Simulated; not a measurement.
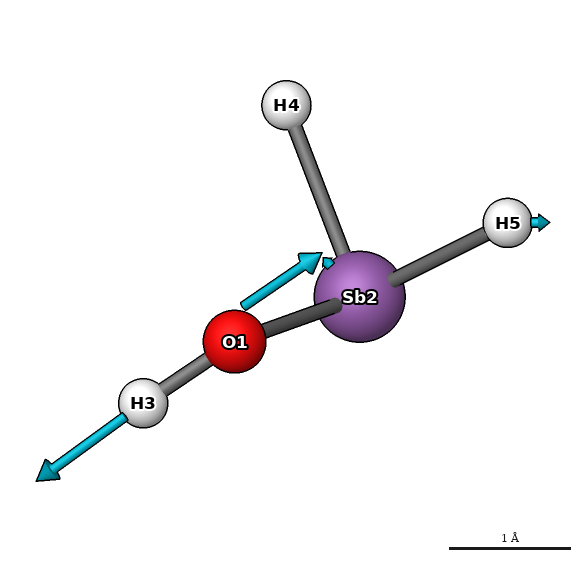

Arrows show the forces on the atoms, 0.5 Å of arrow for 1 eV/Å; forces under a tenth of the largest aren't drawn. Level of theory: RHF-CCSD(T) (frozen core)/def2-TZVPP.

**On which atom is the force largest, and how large is it?**

On H3: 1.89 eV/Å.

**Along which bond is the force strongest?**

O1–H3, now 0.927 Å: the forces push its atoms apart, so a first step downhill lengthens it.

List the force components in the frame of the picture (x right, y up, z towards the viewer), in eV/Å.

| atom | Fx | Fy | Fz |
| --- | --- | --- | --- |
| O1 | 1.32 | 0.90 | 0.58 |
| Sb2 | −0.15 | 0.16 | 0.01 |
| H3 | −1.49 | −1.09 | −0.42 |
| H4 | −0.02 | 0.03 | −0.19 |
| H5 | 0.34 | 0.00 | 0.02 |

Cost: the CCSD(T)/def2-TZVPP run behind this (5 atoms in its input) took 33 s of wall time on 4 threads (processor not recorded). The program was a development build.
